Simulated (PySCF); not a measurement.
**NMR shielding calculation of C$_{4}$H$_{2}$NS (charge −1)**

- system: C$_{4}$H$_{2}$NS, charge −1
- method: GIAO PBE0/pcSseg-1 NMR shielding, non-relativistic, gas phase (PySCF 2.14.0)

The geometry comes from this level: GFN2-xTB, MD frame at 250 fs, 300 K. It belongs to a series of runs on one base structure; here: MD frame at 250 fs, 300 K. Figures and captions count atoms from 1; the log counts them from 0 in places.

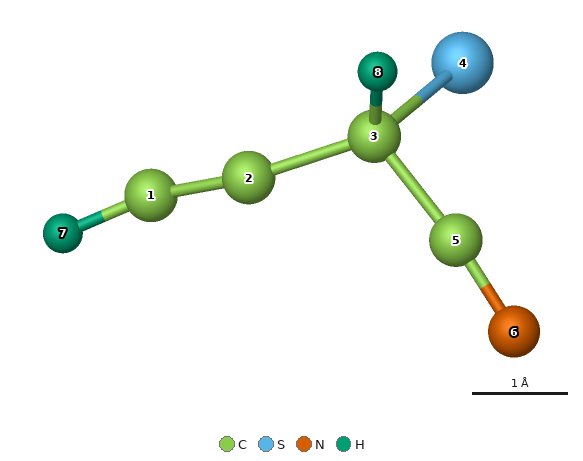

*The structure (ball-and-stick view, seen at a tilt; atoms are numbered from 1 in the order of the input).*

## Summary

| quantity | value |
| --- | --- |
| outcome | converged |
| total energy | −606.073751 hartree |
| HOMO | −0.47 eV |
| LUMO | 4.08 eV |
| isotropic shielding, C | 61.4 to 174.4 ppm |
| isotropic shielding, S | 237.4 ppm |
| isotropic shielding, N | −18.7 ppm |
| isotropic shielding, H | 28.2 to 31.0 ppm |
| hardware | 1 CPU thread, shared host |
| wall time | 28 s |
| peak memory | 0.52 GiB |

## Input
```
{"job": {"kind": "nmr", "xc": "PBE0", "basis": "pcSseg-1", "pop": false}, "charge": -1, "multiplicity": 1}
C      1.573200    -0.854700    -1.058700
C      0.788800    -0.384900    -0.295400
C     -0.354400    -0.200600     0.539900
S     -1.678400    -1.502500     0.354700
C     -1.109000     0.921800     0.138600
N     -1.683800     1.783400    -0.344800
H      2.372900    -0.918100    -1.710900
H     -0.092800    -0.093100     1.609100
```

The first line tells a small driver script what to run in PySCF; the rest is the geometry in Å.

Launched with:
```bash
OMP_NUM_THREADS=1 python <driver script> task.json out
```

## Output
```
coarse grid: 8272 points
cycle   1  E = -605.9341693557  dE =  9.019e-01  |g| = 5.914e-01  |ddm| = 2.981e+00
cycle   2  E = -605.8177583310  dE =  1.164e-01  |g| = 9.715e-01  |ddm| = 2.753e+00
cycle   3  E = -606.0196899711  dE = -2.019e-01  |g| = 2.489e-01  |ddm| = 1.677e+00
cycle   4  E = -606.0340480805  dE = -1.436e-02  |g| = 6.792e-02  |ddm| = 3.177e-01
cycle   5  E = -606.0348755035  dE = -8.274e-04  |g| = 2.936e-02  |ddm| = 7.483e-02
cycle   6  E = -606.0350608160  dE = -1.853e-04  |g| = 1.055e-02  |ddm| = 2.714e-02
cycle   7  E = -606.0350870809  dE = -2.626e-05  |g| = 2.738e-03  |ddm| = 1.609e-02
cycle   8  E = -606.0350891554  dE = -2.075e-06  |g| = 4.318e-04  |ddm| = 5.363e-03
final grid: 78320 points
cycle   9  E = -606.0737420650  dE = -1.552e-05  |g| = 5.844e-03  |ddm| = 2.466e-02
cycle  10  E = -606.0737342337  dE =  7.831e-06  |g| = 7.837e-03  |ddm| = 2.195e-02
cycle  11  E = -606.0737508843  dE = -1.665e-05  |g| = 1.271e-03  |ddm| = 1.511e-02
cycle  12  E = -606.0737512583  dE = -3.740e-07  |g| = 3.588e-04  |ddm| = 1.366e-03
cycle  13  E = -606.0737512895  dE = -3.112e-08  |g| = 1.221e-04  |ddm| = 4.542e-04
cycle  14  E = -606.0737512917  dE = -2.236e-09  |g| = 7.084e-05  |ddm| = 1.305e-04
cycle  15  E = -606.0737512928  dE = -1.092e-09  |g| = 8.887e-06  |ddm| = 9.782e-05
cycle  16  E = -606.0737512928  dE = -2.308e-11  |g| = 2.489e-06  |ddm| = 1.922e-05
```

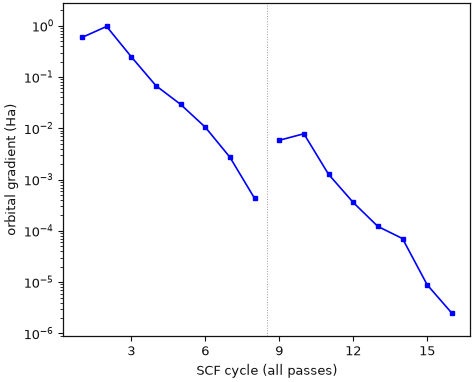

*Convergence of the self-consistent field: orbital gradient against the SCF cycle. The dotted line marks the change from a coarse to the final integration grid.*

The first 8 cycles use a coarse grid, the final grid takes over at cycle 9, and the field converges after 16 cycles in all.

```
converged SCF energy = -606.0737512928

GIAO shielding tensors (ppm)
atom      isotropic    diamagn.    paramagn.     s11        s22        s33       span
  0 C      114.768     261.936    -147.169     48.605     65.266    230.432    181.827
  1 C       80.276     266.533    -186.257    -53.554     -7.715    302.096    355.650
  2 C      174.403     240.024     -65.621    160.807    172.380    190.023     29.216
  3 S      237.368    1054.105    -816.737   -229.518     32.675    908.947   1138.466
  4 C       61.398     261.221    -199.822    -66.158    -46.520    296.873    363.031
  5 N      -18.729     342.309    -361.038   -177.128    -58.430    179.371    356.498
  6 H       30.959      33.577      -2.618     26.360     26.644     39.874     13.514
  7 H       28.223      26.926       1.297     22.417     26.582     35.670     13.253
```

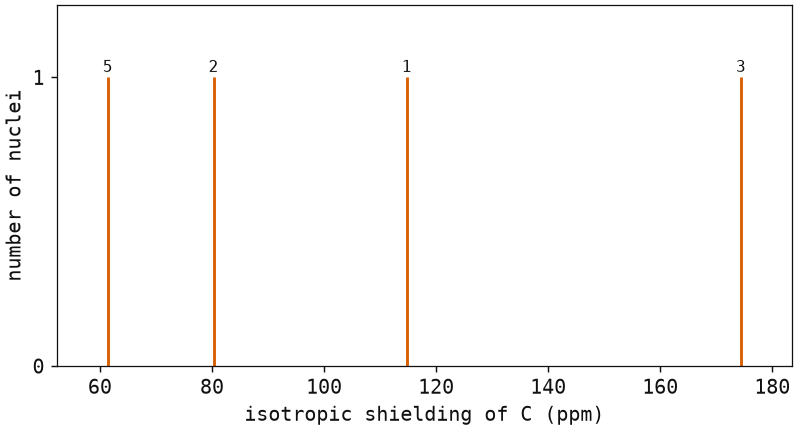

*Isotropic shieldings of the carbon nuclei in this fixed geometry, labelled by atom number; shielding grows to the right, so chemical shift grows to the left.*

The least shielded is C5 (61.4 ppm), the most shielded C3 (174.4 ppm).

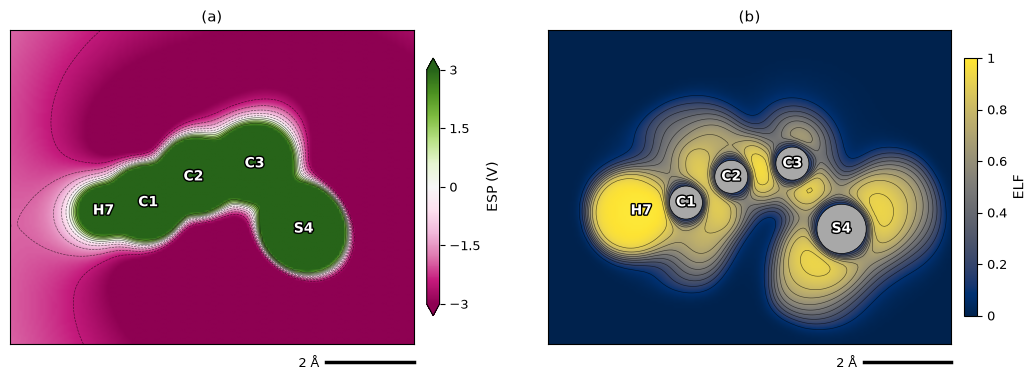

*(a) electrostatic potential; (b) ELF on the plane of atoms C2, C3 and S4. Grey discs, where drawn, cover atomic cores.*

The section cuts through C, S and H sites. C–C (1.19 Å): the ELF peaks at about 0.85 between the atoms (a double or triple bond).

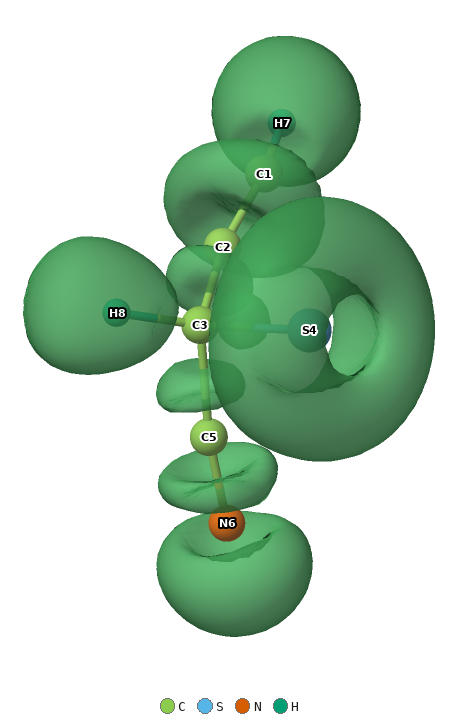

*Isosurface of the electron localisation function at 0.8 (green), seen at an oblique angle. Only the valence region is drawn (cores and ρ < 0.01 e/Å³ removed).*

Profiles from the grid: C–N (1.14 Å): the ELF peaks at about 0.85 between the atoms; a multiple bond by its length, whose ELF region spreads away from the axis. C–C (1.19 Å): the ELF peaks at about 0.85 between the atoms; a multiple bond by its length, whose ELF region spreads away from the axis.

Hardware used: one thread of Intel Xeon at 2.5 GHz. The machine was shared with other jobs.
